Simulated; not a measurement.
# 6 H2CO in a periodic box: molecular dynamics, part 2 of 2

Aim: see how the packed molecules move, order and perhaps react. The start is relaxed first. Runs: 20 steps of 0.75 fs under a Langevin thermostat at 1500 K; 30 steps of 0.5 fs under a Langevin thermostat and barostat at 1500 K and 20 GPa. The molecules were packed at random to 0.817 g/cm³.

DFT r2SCAN, plane waves, PAW, scalar-relativistic, no spin polarisation.

## 8. Run 2

30 steps of 0.5 fs under a Langevin thermostat and barostat at 1500 K and 20 GPa, starting from the last frame of an earlier run, with new velocities.

The input, input.yaml:

```yaml
accuracy: low
crystal:
  lattice:
    - [7.15309, 0.0, 0.0]
    - [0.0, 7.15309, 0.0]
    - [0.0, 0.0, 7.15309]
  atoms:
    - { symbol: O, position: [0.44610886, 0.30287941, 1.05074395] }
    - { symbol: C, position: [0.46880781, 0.23865877, 0.89098571] }
    - { symbol: H, position: [0.40822733, 0.30936701, 0.76647148] }
    - { symbol: H, position: [0.54485853, 0.11891984, 0.85379152] }
    - { symbol: O, position: [0.21375943, 0.39956677, 0.46379649] }
    - { symbol: C, position: [0.14899722, 0.34864882, 0.32435514] }
    - { symbol: H, position: [0.19274317, 0.43002991, 0.20388744] }
    - { symbol: H, position: [0.04700404, 0.21050329, 0.31374722] }
    - { symbol: O, position: [0.79371166, 0.52639646, 0.32197342] }
    - { symbol: C, position: [0.68247169, 0.38566986, 0.31653145] }
    - { symbol: H, position: [0.52206287, 0.40543617, 0.33136909] }
    - { symbol: H, position: [0.76052359, 0.24690337, 0.3122375] }
    - { symbol: O, position: [0.23685223, 0.8688079, 0.57557216] }
    - { symbol: C, position: [0.35996488, 0.76993021, 0.61005466] }
    - { symbol: H, position: [0.52115539, 0.78477754, 0.565541] }
    - { symbol: H, position: [0.32594795, 0.63926098, 0.71401552] }
    - { symbol: O, position: [0.91114657, 0.9951989, 0.08871493] }
    - { symbol: C, position: [0.82351471, 0.85453384, 0.07390404] }
    - { symbol: H, position: [0.87893803, 0.7192314, -0.01459787] }
    - { symbol: H, position: [0.67945522, 0.83131951, 0.10656891] }
    - { symbol: O, position: [-0.20419216, 0.19377562, 0.65983768] }
    - { symbol: C, position: [-0.05948324, 0.23498119, 0.73254211] }
    - { symbol: H, position: [-0.03844981, 0.33648714, 0.87255615] }
    - { symbol: H, position: [0.08905061, 0.18455972, 0.69141329] }
basis:
  ecutwfc: 500.0
kpoints:
  mp_grid: { grid: [1, 1, 1] }
hamiltonian:
  xc: r2scan
scf:
  occupations: { method: fermi_dirac, width: 0.05 }
  lower_state_search: "off"
md:
  timestep: 0.5
  n_steps: 30
  ensemble: npt_langevin
  temperature: 1500.0
  initial_velocities: maxwell_boltzmann
  seed: 755813
  friction: 0.05
  pressure: 20.0
  fix_cell: [angles]
```

Command:

```sh
dft run input.yaml --threads 1 --pin off --max-ram 3072MiB --backend cpu --events-out ev --progress --plain --runs-dir out
```

Standard output (excerpt; [...] marks lines left out):

```text
Warning: md: disabling space-group detection — thermal motion breaks the input geometry's symmetry, so no spatial operation reduces the k-mesh or symmetrises the density; time reversal is kept, so that k and −k are solved as one point where they differ and the mesh holds both, and exact [...]
settings of this run that can trade accuracy for cost: accuracy: low. Do not mix this run's numbers with those of runs without the same settings; the input reference describes each key
Warning: RAYON_NUM_THREADS=1 ignored (pool sized by the plan → 1); use --threads N
[...]
Pseudopotentials: kind: paw
[...]
md step     9: t =     4.50 fs  T =  1538.7 K  F+E_penalty+E_count = -5103.21445820 eV  E_kin = 4.773293 eV  conserved = -5053.67668963 eV  P_inst = 4.3228 GPa  V = 364.0933 Å³  selection 1  (8 SCF iters)
[...]
md step    10: t =     5.00 fs  T =  1553.7 K  F+E_penalty+E_count = -5103.00356888 eV  E_kin = 4.820024 eV  conserved = -5053.67534427 eV  P_inst = 4.8919 GPa  V = 363.5827 Å³  selection 1  (10 SCF iters)
[...]
md step    11: t =     5.50 fs  T =  1377.4 K  F+E_penalty+E_count = -5102.69626061 eV  E_kin = 4.273016 eV  conserved = -5053.67112387 eV  P_inst = 5.2556 GPa  V = 363.0596 Å³  selection 1  (8 SCF iters)
[...]
```

## 9. More of the same log: dynamics from the last frame of the run before

Output, continued (excerpt; [...] marks lines left out):

```text
Basis set: ecut = 500 eV (smoothed over ±6.1 %; plane waves to 536.1 eV, density to 2144.4 eV), 10215 PW (Γ), exchange–correlation on 180×180×180 points (27 copies of the dense FFT grid, shifted against one another)
[...]
md step    12: t =     6.00 fs  T =  1300.5 K  F+E_penalty+E_count = -5102.38816357 eV  E_kin = 4.034570 eV  conserved = -5053.66497448 eV  P_inst = 5.4985 GPa  V = 362.5582 Å³  selection 1  (8 SCF iters)
[...]
--- Forces (eV/Å), atoms counted from 1 ---
  atom   1  O     -0.07120668    -2.38395090    -7.26725351
  atom   2  C      1.68979161     0.04133344     5.06347133
  atom   3  H      0.25240289     0.63789600     1.03559017
  atom   4  H     -1.17951960     1.63349091     0.06254026
  atom   5  O      1.68935596     2.24297938     2.59867689
  atom   6  C     -2.78279039    -3.98361727    -2.00263123
  atom   7  H     -0.77925726     0.88080663     1.17505383
  atom   8  H      0.74032734     0.85343994    -0.89994628
[...]
```

## 10. The log goes on: dynamics from the last frame of the run before

The log, continued (excerpt; [...] marks lines left out):

```text
  atom  20  H      0.21913493    -0.19989076    -1.11346969
  atom  21  O      4.09070383    -0.28014164     1.71781375
  atom  22  C     -3.44792066     1.33480464    -1.50830827
  atom  23  H     -0.25686014    -0.65473431    -0.00571882
  atom  24  H     -0.36033740    -0.50474399    -0.09366453
[...]
--- Stress (GPa, compression-positive) ---
       -2.248390       0.887357      -0.492513
        0.887357      -2.946591      -2.051183
[...]
  mean static stress (GPa): xx 1.3810  yy 0.2680  zz 0.2421  yz 0.1102  xz 0.2631  xy 0.8252
  cell of the mean metric: 7.0788  7.1235  7.1341 Å, 90.000  90.000  90.000°
  the result is of one more SCF, on plane waves selected at the last cell: its energy does not rank with the rows'
settings of this run that can trade accuracy for cost: accuracy: low. Do not mix this run's numbers with those of runs without the same settings; the input reference describes each key
```

Run time: 9.7 min. Hardware: 1 thread of Arm Neoverse V2, shared host; peak memory 0.89 GiB.

## 11. What the atoms did

The trajectory, every 2 steps (energies from step 0); msd is the mean square displacement from the start, the centre of mass held:

| time (fs) | T (K) | potential energy change (meV/atom) | conserved energy change (meV/atom) | volume (Å³/atom) | pressure (GPa) | msd H (Å²) | msd C (Å²) | msd O (Å²) |
| --- | --- | --- | --- | --- | --- | --- | --- | --- |
| 0.0 | 1438 | 0.0 | 0.00 | 15.25 | -0.6 | 0.000 | 0.000 | 0.000 |
| 1.0 | 1411 | 5.0 | 0.06 | 15.25 | 0.2 | 0.004 | 0.000 | 0.000 |
| 2.0 | 1395 | 0.8 | -0.12 | 15.24 | 1.2 | 0.013 | 0.001 | 0.001 |
| 3.0 | 1470 | -7.3 | -0.40 | 15.22 | 2.4 | 0.026 | 0.003 | 0.002 |
| 4.0 | 1485 | -10.7 | -0.39 | 15.19 | 3.7 | 0.043 | 0.005 | 0.003 |
| 5.0 | 1554 | 2.0 | -0.35 | 15.15 | 4.9 | 0.065 | 0.008 | 0.004 |
| 6.0 | 1301 | 27.6 | 0.09 | 15.11 | 5.5 | 0.090 | 0.010 | 0.005 |
| 7.0 | 1221 | 38.7 | 0.32 | 15.06 | 5.3 | 0.115 | 0.012 | 0.007 |
| 8.0 | 1397 | 23.1 | -0.15 | 15.01 | 4.3 | 0.136 | 0.014 | 0.009 |
| 9.0 | 1592 | 3.3 | -0.43 | 14.96 | 3.0 | 0.154 | 0.016 | 0.011 |
| 10.0 | 1743 | 1.1 | -0.29 | 14.90 | 2.1 | 0.175 | 0.019 | 0.013 |
| 11.0 | 1910 | 12.0 | -0.05 | 14.84 | 1.5 | 0.199 | 0.021 | 0.017 |
| 12.0 | 1755 | 19.9 | 0.16 | 14.77 | 0.5 | 0.227 | 0.024 | 0.020 |
| 13.0 | 1780 | 14.2 | -0.10 | 14.70 | -0.3 | 0.257 | 0.028 | 0.024 |
| 14.0 | 1788 | 11.5 | -0.44 | 14.62 | -0.9 | 0.289 | 0.032 | 0.029 |
| 15.0 | 1753 | 24.6 | -0.29 | 14.53 | -1.1 | 0.323 | 0.035 | 0.034 |

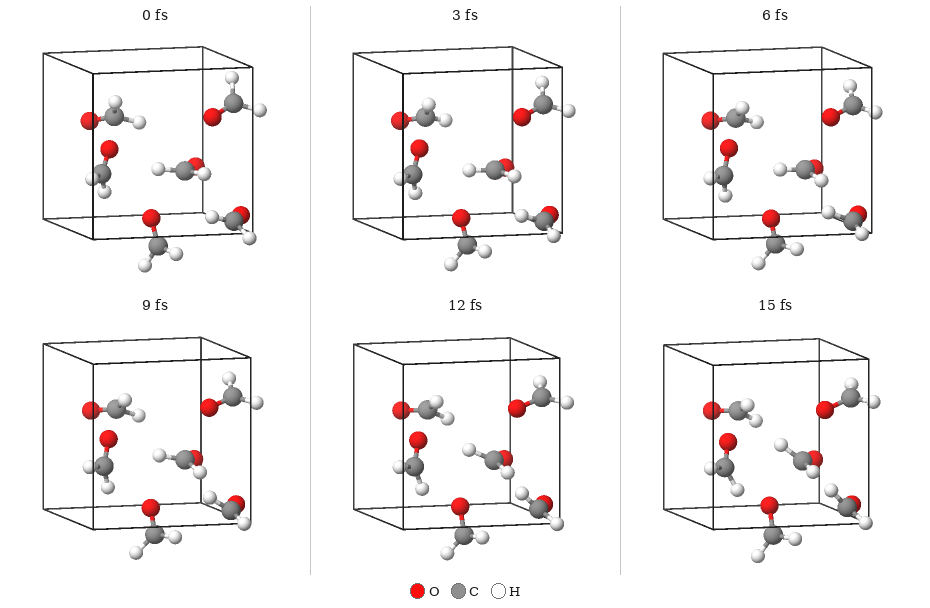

The system at six times, viewed slightly off an axis. Each atom of the cell is drawn once. Atoms are followed across the cell's faces. Sticks are the contacts of the first frame, kept unless stretched by 40 %.

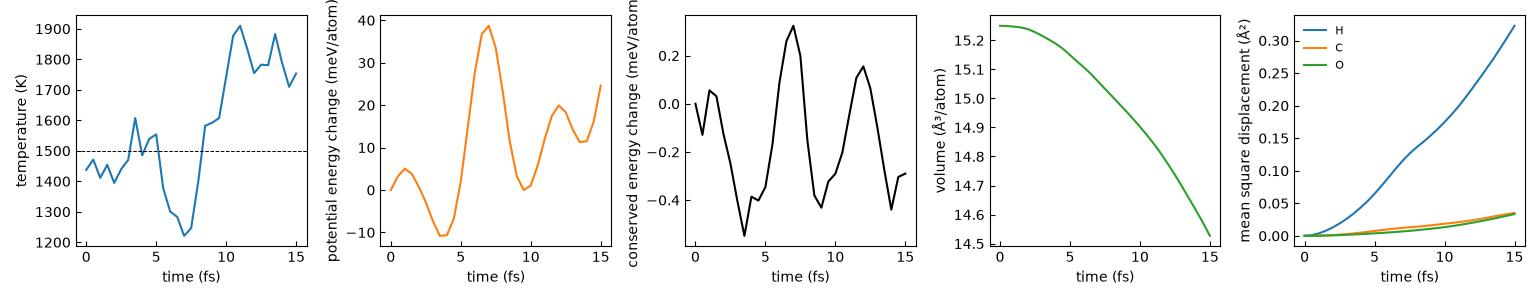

Time series of the run, each on its own scale. The dashed line is the set temperature.

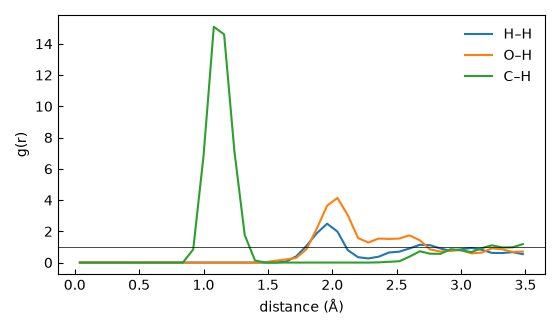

Pair distribution functions over the second half of the run, in bins of 0.08 Å, lightly smoothed, out to 3.5 Å.

First peaks of g(r) (not always the tallest), and, where a minimum follows, the mean number of second-named atoms round a first-named one up to the next minimum:

| pair | peak (Å) | height | minimum (Å) | neighbours |
| --- | --- | --- | --- | --- |
| H–H | 1.96 | 2.5 | 2.28 | 1.1 |
| O–H | 2.04 | 4.1 | 3.08 | 5.2 |
| C–H | 1.08 | 15.1 | 1.48 | 2.0 |

## 12. Snapshots as a file

Extended XYZ, with forces in eV/Å:

```xyz
24
Lattice="7.130 0.000 0.000 0.000 7.149 0.000 0.000 0.000 7.150" Properties=species:S:1:pos:R:3:forces:R:3 pbc="T T T" time_fs=4.0 T=1485 dE=-0.2561
O     3.195    2.198    7.507    0.090    1.705    2.946
C     3.314    1.775    6.428   -1.098   -2.287   -3.401
H     2.668    2.118    5.571    0.631    0.194    0.168
H     3.876    0.846    6.234    0.396    0.145   -0.160
O     1.536    2.884    3.355   -0.334   -1.298   -1.552
C     1.113    2.449    2.277   -0.492    2.267    1.411
H     1.414    3.069    1.367   -0.564   -1.347    0.524
H     0.309    1.642    2.248    1.150    0.498   -0.252
O     5.629    3.712    2.245    0.056    0.724    0.481
C     4.886    2.747    2.309    2.289    1.553   -1.361
H     3.845    2.940    2.309   -1.292   -0.614    0.794
H     5.440    1.854    2.076   -0.958   -1.611    0.367
O     1.717    6.202    4.124   -1.743    1.329   -0.729
C     2.637    5.491    4.324   -2.231   -2.390    2.647
H     3.585    5.729    4.122    4.235    1.172   -1.538
H     2.544    4.563    4.940   -0.230   -0.007   -0.324
O     6.441    7.118    0.656    0.939   -1.016   -0.457
C     5.876    6.063    0.529   -3.933    0.816    0.775
H     5.965    5.104    0.044    2.345   -0.444   -0.786
H     4.780    5.957    0.858    0.668    0.672    0.452
O    -1.469    1.405    4.719   -3.223   -0.672   -1.599
C    -0.428    1.651    5.181    3.133    0.370    1.610
H    -0.279    2.372    5.984   -0.174    0.766    0.518
H     0.503    1.158    4.923    0.338   -0.529   -0.535
24
Lattice="7.084 0.000 0.000 0.000 7.132 0.000 0.000 0.000 7.141" Properties=species:S:1:pos:R:3:forces:R:3 pbc="T T T" time_fs=7.5 T=1247 dE=0.8022
O     3.192    2.218    7.485   -0.222    3.938    6.054
C     3.252    1.807    6.432    0.377   -6.385   -5.468
H     2.507    2.035    5.617    0.848    0.288   -0.067
H     3.897    0.783    6.364   -0.883    1.889   -1.022
O     1.516    2.890    3.344   -0.092   -1.516   -2.853
C     1.139    2.418    2.234    3.193    6.281    2.609
H     1.414    2.925    1.275    0.255   -0.682    0.707
H     0.354    1.835    2.242   -3.822   -4.012   -0.205
O     5.581    3.656    2.217    4.193    6.084    0.390
C     4.889    2.753    2.321   -4.464   -3.657   -1.438
H     3.773    2.865    2.433    0.696   -0.330    0.976
H     5.289    1.861    1.888   -0.248   -2.070    0.391
O     1.736    6.183    4.133   -2.567    0.813   -0.165
C     2.632    5.444    4.279    5.134    2.127   -0.842
H     3.752    5.877    3.951   -1.908   -1.247    0.364
H     2.697    4.529    4.797   -0.639   -1.610    0.688
O     6.351    7.107    0.674    1.147   -0.971   -0.981
C     5.800    6.042    0.549   -4.185    2.445    3.041
H     5.983    5.102    0.114    1.604   -1.102   -1.190
H     4.726    6.005    1.078    1.483   -0.292   -0.914
O    -1.491    1.424    4.711   -3.249   -0.714   -1.830
C    -0.411    1.601    5.129    1.253    0.637    1.476
H    -0.322    2.432    5.830    1.046    0.418    0.372
H     0.384    0.918    4.904    1.050   -0.331   -0.094
24
Lattice="7.037 0.000 0.000 0.000 7.105 0.000 0.000 0.000 7.125" Properties=species:S:1:pos:R:3:forces:R:3 pbc="T T T" time_fs=11.0 T=1910 dE=0.2888
O     3.185    2.270    7.527    0.103    0.377   -2.879
C     3.208    1.770    6.385   -1.436    0.711    4.002
H     2.469    1.959    5.619   -0.024    0.739   -0.625
H     3.762    0.902    6.375    1.696   -1.990   -1.201
O     1.492    2.895    3.282    1.220    0.409   -0.342
C     1.165    2.436    2.209   -3.031   -0.663    1.536
H     1.545    2.725    1.223    0.132    0.072    0.279
H     0.272    1.730    2.319    1.020    0.175   -1.073
O     5.559    3.620    2.207    4.628    5.670   -0.472
C     4.859    2.739    2.304   -5.372   -7.527   -0.131
H     3.757    2.838    2.693    1.507   -0.236   -0.184
H     5.153    1.607    1.885   -0.601    2.221    1.127
O     1.754    6.171    4.141   -0.190   -1.224    0.531
C     2.673    5.399    4.242    2.880    1.779   -1.060
H     3.749    5.848    3.791   -1.929   -1.489    0.958
H     2.751    4.372    4.724   -0.680    1.012   -0.360
O     6.248    7.096    0.682    1.208    0.413   -1.294
C     5.686    6.038    0.609    2.223   -0.943   -0.212
H     6.138    5.052    0.081   -1.102    1.968    0.714
H     4.879    6.039    1.274   -2.248   -1.455    0.624
O    -1.535    1.453    4.675    0.553   -0.422   -0.202
C    -0.403    1.588    5.084    0.494   -1.149    0.035
H    -0.229    2.508    5.684    0.757   -0.312   -0.069
H     0.462    0.753    4.919   -1.808    1.864    0.297
24
Lattice="6.967 0.000 0.000 0.000 7.063 0.000 0.000 0.000 7.085" Properties=species:S:1:pos:R:3:forces:R:3 pbc="T T T" time_fs=15.0 T=1753 dE=0.5905
O     3.163    2.341    7.538   -0.071   -2.384   -7.267
C     3.140    1.721    6.349    1.690    0.041    5.063
H     2.503    1.896    5.442    0.252    0.638    1.036
H     3.829    0.781    6.264   -1.179    1.633    0.062
O     1.486    2.903    3.194    1.689    2.243    2.599
C     1.185    2.438    2.164   -2.783   -3.983   -2.003
H     1.756    2.444    1.175   -0.779    0.881    1.175
H     0.325    1.654    2.252    0.740    0.854   -0.900
O     5.549    3.589    2.199   -0.455   -1.573   -0.863
C     4.753    2.665    2.280   -0.258   -0.546    2.031
H     3.850    2.883    2.980    0.671   -0.685   -1.333
H     4.856    1.492    1.949    0.340    2.864    0.378
O     1.773    6.138    4.133   -0.032   -0.922    0.855
C     2.711    5.369    4.186   -0.963    1.541   -1.071
H     3.588    5.655    3.689    2.038    0.743   -0.902
H     2.819    4.379    4.546   -0.970   -1.241    1.238
O     6.143    7.106    0.671   -0.660    0.435   -0.179
C     5.592    6.031    0.700    2.217   -0.702    0.373
H     6.167    5.211    0.103   -1.733    0.469    0.711
H     4.811    5.819    1.490    0.219   -0.200   -1.113
O    -1.577    1.506    4.600    4.091   -0.280    1.718
C    -0.393    1.589    5.063   -3.448    1.335   -1.508
H    -0.065    2.565    5.511   -0.257   -0.655   -0.006
H     0.388    0.834    4.953   -0.360   -0.505   -0.094
```

Reading of run 2. Against a set 1500 K the second half averages 1703 K with a spread of 174 K (in equilibrium 24 atoms would scatter by about 250 K, over a far longer run). The conserved energy strays from its start by at most 0.55 meV/atom, 0.3 % of the mean kinetic energy, which is good for a step of 0.5 fs. Over the second half H atoms stand 0.5 Å (root mean square) from where they began, and the farthest move is 0.8 Å. The volume changes by -4.7 % from first to last step, and is still moving at the end, so it is no equilibrium value.

## 13. Outcome

The summary covers parts 1 to 2. Changes of volume or cell count from the first structure of part 1.

| quantity | value |
| --- | --- |
| relaxation of the start | 10 moves, 1.318 eV lower |
| run 1: length | 20 steps of 0.75 fs |
| run 1: temperature, first and last step | 1438 and 1033 K |
| run 1: temperature, second half | mean 1190 K, from 1033 to 1472 K |
| run 1: potential energy, second half | +65 meV/atom from this run's first step |
| run 1: mean square displacement, second half | H 0.098, C 0.025, O 0.018 Å² |
| run 2: length | 30 steps of 0.5 fs |
| run 2: temperature, first and last step | 1438 and 1753 K |
| run 2: temperature, second half | mean 1703 K, from 1247 to 1910 K |
| run 2: potential energy, second half | +14 meV/atom from this run's first step |
| run 2: largest change of the conserved energy | 0.55 meV/atom |
| run 2: volume, first and last step | 15.25 and 14.53 Å³/atom |
| run 2: mean square displacement, second half | H 0.213, C 0.023, O 0.019 Å² |

**Reading.** Mean temperatures of the second halves: 1190 K, 1703 K. In the last run: the volume changes by -4.7 % from first to last step, and is still moving at the end, so it is no equilibrium value. A run of 15 fs with 24 atoms shows the motion but fixes no equilibrium value. The nuclei move classically, without zero-point motion, which matters most for hydrogen. The settings are cheap ones for dynamics (low accuracy level or one k-point).
